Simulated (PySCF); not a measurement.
# C₂H₈GaNSi: NMR shifts at several levels of theory, part 2 of 2

PySCF 2.14.0. Atoms count from 0.

**9. Shielding tensors: wB97X-D/pcSseg-1**

Job settings and geometry (Å):

```
{"job": {"kind": "nmr", "xc": "wB97X-D", "basis": "pcSseg-1", "pop": false}, "charge": 0, "multiplicity": 1}
C      3.195090    -0.078099    -0.412325
C      2.000793    -0.600963    -0.100397
Ga     0.350689     0.383897    -0.408116
N     -1.233853    -0.411875     0.070829
Si    -2.847203     0.222618    -0.041772
H      4.137358    -0.613318    -0.240536
H      3.293903     0.918827    -0.859336
H      1.986838    -1.604825     0.344605
H      0.279634     1.814067    -1.032595
H     -1.151369    -1.342247     0.474333
H     -2.754753     1.584918    -0.646619
H     -3.515551     0.334262     1.295957
H     -3.739691    -0.625313    -0.897520
```

Method: GIAO wB97X-D/pcSseg-1 NMR shielding, non-relativistic, gas phase.

Standard output:

```text
coarse grid: 49088 points
cycle   1  E = -2349.8165371819  dE = -3.950e-01  |g| = 9.812e-01  |ddm| = 3.274e+00
cycle   2  E = -2349.7937297162  dE =  2.281e-02  |g| = 1.046e+00  |ddm| = 9.382e-01
cycle   3  E = -2349.9180375814  dE = -1.243e-01  |g| = 7.968e-02  |ddm| = 5.443e-01
cycle   4  E = -2349.9191695618  dE = -1.132e-03  |g| = 3.937e-02  |ddm| = 8.446e-02
cycle   5  E = -2349.9194858114  dE = -3.162e-04  |g| = 7.523e-03  |ddm| = 2.915e-02
cycle   6  E = -2349.9194989953  dE = -1.318e-05  |g| = 2.560e-03  |ddm| = 1.136e-02
cycle   7  E = -2349.9195008349  dE = -1.840e-06  |g| = 4.610e-04  |ddm| = 3.392e-03
final grid: 101600 points
cycle   8  E = -2349.9194535974  dE = -1.055e-06  |g| = 6.402e-04  |ddm| = 2.064e-03
cycle   9  E = -2349.9194536219  dE = -2.457e-08  |g| = 5.709e-04  |ddm| = 6.595e-04
cycle  10  E = -2349.9194536509  dE = -2.898e-08  |g| = 9.237e-05  |ddm| = 2.768e-04
cycle  11  E = -2349.9194536524  dE = -1.522e-09  |g| = 2.121e-05  |ddm| = 8.352e-05
cycle  12  E = -2349.9194536526  dE = -1.937e-10  |g| = 4.868e-06  |ddm| = 3.771e-05
converged SCF energy = -2349.9194536526

GIAO shielding tensors (ppm)
atom      isotropic    diamagn.    paramagn.     s11        s22        s33       span
  0 C       32.097     253.092    -220.995   -100.932     38.534    158.688    259.620
  1 C       35.737     260.065    -224.328    -84.886     18.007    174.090    258.976
  2 Ga    1283.699    2641.414   -1357.715   1249.629   1284.325   1317.144     67.515
  3 N      208.405     327.062    -118.658    125.270    242.854    257.090    131.820
  4 Si     401.787     877.845    -476.058    361.855    369.018    474.487    112.632
  5 H       24.607      27.393      -2.786     21.501     23.911     28.409      6.908
  6 H       24.961      30.620      -5.659     20.865     23.957     30.060      9.196
  7 H       24.837      32.131      -7.294     21.994     24.027     28.489      6.495
  8 H       26.190      30.153      -3.963     20.734     21.653     36.184     15.451
  9 H       29.805      33.733      -3.928     22.114     28.097     39.204     17.090
 10 H       26.623      28.729      -2.105     23.220     25.941     30.709      7.489
 11 H       26.593      27.749      -1.156     23.027     24.604     32.147      9.120
 12 H       26.592      27.478      -0.886     23.038     24.589     32.148      9.111
```

Wall time 22 s (1 thread of Arm Neoverse V1, shared host); peak memory 0.87 GiB.

In short: δ C0 152.4, C1 148.8, Ga2 431, N3 55.6, H5 6.77, H7 6.54 ppm.

**10. Shielding tensors: LC-wPBE/pcSseg-1**

Same as in step 9 but for these lines:

```diff
@@ -1,2 +1,2 @@
-{"job": {"kind": "nmr", "xc": "wB97X-D", "basis": "pcSseg-1", "pop": false}, "charge": 0, "multiplicity": 1}
+{"job": {"kind": "nmr", "xc": "LC-wPBE", "basis": "pcSseg-1", "pop": false}, "charge": 0, "multiplicity": 1}
 C      3.195090    -0.078099    -0.412325
```

Method: GIAO LC-wPBE/pcSseg-1 NMR shielding, non-relativistic, gas phase.

Standard output:

```text
coarse grid: 49088 points
cycle   1  E = -2349.3717448396  dE = -3.855e-01  |g| = 1.055e+00  |ddm| = 3.265e+00
cycle   2  E = -2349.3731097115  dE = -1.365e-03  |g| = 1.061e+00  |ddm| = 9.014e-01
cycle   3  E = -2349.4793282039  dE = -1.062e-01  |g| = 7.115e-02  |ddm| = 4.980e-01
cycle   4  E = -2349.4803520832  dE = -1.024e-03  |g| = 2.093e-02  |ddm| = 8.175e-02
cycle   5  E = -2349.4804608732  dE = -1.088e-04  |g| = 9.274e-03  |ddm| = 2.621e-02
cycle   6  E = -2349.4804812001  dE = -2.033e-05  |g| = 2.342e-03  |ddm| = 1.121e-02
cycle   7  E = -2349.4804824450  dE = -1.245e-06  |g| = 4.192e-04  |ddm| = 2.398e-03
final grid: 101600 points
cycle   8  E = -2349.4804966730  dE = -1.177e-07  |g| = 1.955e-04  |ddm| = 1.015e-03
cycle   9  E = -2349.4804966821  dE = -9.120e-09  |g| = 1.774e-04  |ddm| = 3.435e-04
cycle  10  E = -2349.4804966866  dE = -4.494e-09  |g| = 3.994e-05  |ddm| = 1.052e-04
cycle  11  E = -2349.4804966879  dE = -1.260e-09  |g| = 1.119e-05  |ddm| = 1.143e-04
cycle  12  E = -2349.4804966879  dE = -4.911e-11  |g| = 4.351e-06  |ddm| = 1.788e-05
converged SCF energy = -2349.4804966879

GIAO shielding tensors (ppm)
atom      isotropic    diamagn.    paramagn.     s11        s22        s33       span
  0 C       31.702     252.765    -221.063   -108.475     38.907    164.674    273.149
  1 C       37.176     260.223    -223.047    -89.490     19.589    181.428    270.918
  2 Ga    1272.097    2640.823   -1368.726   1236.311   1276.082   1303.899     67.588
  3 N      222.623     327.105    -104.482    147.589    254.365    265.915    118.325
  4 Si     405.565     877.774    -472.209    365.033    373.317    478.345    113.312
  5 H       24.474      27.365      -2.890     21.205     23.802     28.416      7.211
  6 H       24.793      30.433      -5.640     20.485     23.807     30.088      9.603
  7 H       24.719      32.120      -7.402     21.951     23.766     28.438      6.487
  8 H       26.257      30.011      -3.754     20.750     21.736     36.283     15.533
  9 H       30.000      33.699      -3.699     21.828     28.103     40.067     18.240
 10 H       26.624      28.574      -1.950     23.158     25.929     30.786      7.629
 11 H       26.641      27.659      -1.018     23.086     24.626     32.210      9.124
 12 H       26.639      27.399      -0.760     23.095     24.610     32.211      9.116
```

It took 29 s on 1 thread of Arm Neoverse V1, shared host; peak memory 0.85 GiB.

In short: δ C0 156.9, C1 151.4, Ga2 434, N3 45.1, H5 6.85, H7 6.61 ppm.

**11. NMR shieldings: PBE0/6-31G**

Same as in step 10 but for these lines:

```diff
@@ -1,2 +1,2 @@
-{"job": {"kind": "nmr", "xc": "LC-wPBE", "basis": "pcSseg-1", "pop": false}, "charge": 0, "multiplicity": 1}
+{"job": {"kind": "nmr", "xc": "PBE0", "basis": "6-31G", "pop": true}, "charge": 0, "multiplicity": 1}
 C      3.195090    -0.078099    -0.412325
```

Method: GIAO PBE0/6-31G NMR shielding, non-relativistic, gas phase.

Standard output:

```text
coarse grid: 49088 points
cycle   1  E = -2349.0904045943  dE = -2.869e-01  |g| = 5.167e-01  |ddm| = 3.325e+00
cycle   2  E = -2348.9867805943  dE =  1.036e-01  |g| = 8.263e-01  |ddm| = 1.133e+00
cycle   3  E = -2349.1521753458  dE = -1.654e-01  |g| = 1.121e-01  |ddm| = 7.720e-01
cycle   4  E = -2349.1556714742  dE = -3.496e-03  |g| = 2.628e-02  |ddm| = 1.464e-01
cycle   5  E = -2349.1558590652  dE = -1.876e-04  |g| = 5.087e-03  |ddm| = 3.246e-02
cycle   6  E = -2349.1558649827  dE = -5.917e-06  |g| = 1.865e-03  |ddm| = 7.224e-03
final grid: 101600 points
cycle   7  E = -2349.1558790071  dE =  1.146e-06  |g| = 2.851e-03  |ddm| = 3.652e-03
cycle   8  E = -2349.1558751131  dE =  3.894e-06  |g| = 4.777e-03  |ddm| = 5.948e-03
cycle   9  E = -2349.1558808799  dE = -5.767e-06  |g| = 4.012e-04  |ddm| = 3.975e-03
cycle  10  E = -2349.1558809039  dE = -2.402e-08  |g| = 1.117e-05  |ddm| = 2.891e-04
cycle  11  E = -2349.1558809039  dE = -1.592e-11  |g| = 4.876e-06  |ddm| = 1.913e-05
converged SCF energy = -2349.1558809039

GIAO shielding tensors (ppm)
atom      isotropic    diamagn.    paramagn.     s11        s22        s33       span
  0 C       59.191     255.438    -196.247    -59.214     62.003    174.783    233.997
  1 C       60.210     254.070    -193.860    -49.093     43.647    186.074    235.167
  2 Ga    1675.595    2632.647    -957.052   1558.921   1733.549   1734.316    175.396
  3 N      219.080     325.455    -106.375    124.807    262.247    270.186    145.379
  4 Si     471.501     879.056    -407.555    434.656    439.177    540.671    106.015
  5 H       25.796      28.066      -2.270     23.101     25.240     29.049      5.948
  6 H       25.753      30.821      -5.068     22.234     24.658     30.365      8.131
  7 H       25.833      30.586      -4.752     23.435     25.062     29.003      5.568
  8 H       26.315      30.858      -4.543     21.000     21.422     36.524     15.524
  9 H       32.014      33.113      -1.098     23.312     30.044     42.687     19.375
 10 H       27.788      28.625      -0.837     23.507     26.962     32.896      9.389
 11 H       27.684      27.932      -0.248     23.246     25.678     34.128     10.883
 12 H       27.678      27.860      -0.181     23.249     25.654     34.133     10.883
```

It took 9.5 s on 1 thread of Arm Neoverse V1, shared host; peak memory 0.48 GiB.

Key values: δ C0 140.3, C1 139.3, Ga2 367, N3 41.6, H6 6.86, H5 6.82 ppm.

**12. Run by run: NMR shifts**

Shifts (ppm) of some atoms, chosen among heavy atoms and hydrogens apart, with basis size and wall time:

| run | C0 | C1 | H8 | H9 | Ga2 | N3 | Si4 | functions | time |
| --- | --- | --- | --- | --- | --- | --- | --- | --- | --- |
| PBE0/pcSseg-1 | 151.5 | 149.6 | 5.18 | 1.63 | 414 | 59.7 | -49.2 | 156 | 16 s |
| mPW1PW91/pcSseg-1 | 151.3 | 149.4 | 5.16 | 1.61 | 411 | 58.8 | -48.7 | 156 | 16 s |
| WP04/pcSseg-1 | 147.3 | 148.4 | 4.46 | 1.35 | 337 | 49.9 | -53.5 | 156 | 16 s |
| B97-2/pcSseg-1 | 147.4 | 145.7 | 5.10 | 1.57 | 401 | 57.1 | -49.5 | 156 | 16 s |
| BHandHLYP/pcSseg-1 | 152.7 | 150.5 | 4.95 | 1.33 | 392 | 52.8 | -51.6 | 156 | 16 s |
| CAM-B3LYP/pcSseg-1 | 153.7 | 152.8 | 5.19 | 1.61 | 436 | 62.3 | -52.8 | 156 | 23 s |
| wB97X-D/pcSseg-1 | 152.4 | 148.8 | 5.19 | 1.58 | 431 | 55.6 | -48.9 | 156 | 22 s |
| LC-wPBE/pcSseg-1 | 156.9 | 151.4 | 5.07 | 1.33 | 434 | 45.1 | -47.1 | 156 | 29 s |
| PBE0/6-31G | 140.3 | 139.3 | 6.30 | 0.60 | 367 | 41.6 | -26.8 | 83 | 9.5 s |

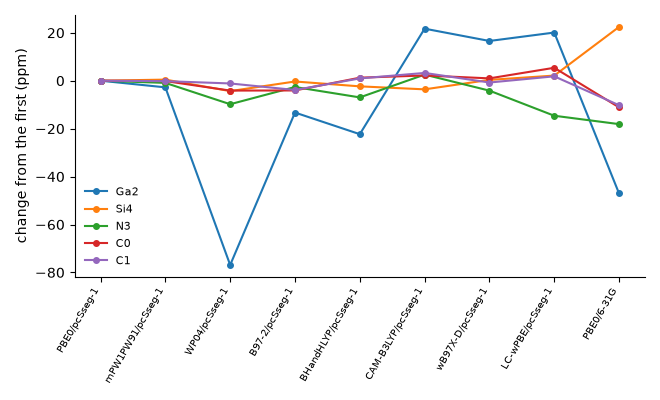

How five of the tabulated atoms move from run to run.

**13. Outcome**

What follows sums up all 2 parts.

```
                                                              quantity                                   value
                                  rotational constants (main isotopes)                   14.64, 1.01, 0.96 GHz
                                13C shifts against TMS (PBE0/pcSseg-1)                        151.5, 149.6 ppm
1H shifts against TMS (PBE0/pcSseg-1, means over atoms taken as alike)  6.82, 6.61, 6.43, 5.18, 4.87, 1.63 ppm
                             71Ga shifts against GaH4- (PBE0/pcSseg-1)                                 414 ppm
                                15N shifts against NH3 (PBE0/pcSseg-1)                                59.7 ppm
                               29Si shifts against TMS (PBE0/pcSseg-1)                               -49.2 ppm
                                             range of the shift of Ga2                          337 to 436 ppm
```

In words: Single values in the summary come from the first sound run of each kind (PBE0/pcSseg-1), which need not be the best level. The start of the PBE0/def2-SVP relaxation was shaken at random by about 0.01 Å, so part of the energy gained, and of the first lengths quoted, undoes that. Relaxing lowered the energy by 0.193 eV in 10 steps; the close pair that moved most is C1–Ga2, from 2.024 to 1.946 Å. The most deshielded carbon is C0 (terminal =CH2 carbon), at 151.5 ppm: as expected for a trigonal carbon in a double bond. Across the 9 runs the shift of Ga2 moves most, between 337 (WP04/pcSseg-1) and 436 ppm (CAM-B3LYP/pcSseg-1). Part of that comes from the computed reference. Spin-orbit coupling is left out, which matters for shieldings and couplings at and beside the heavy atoms.
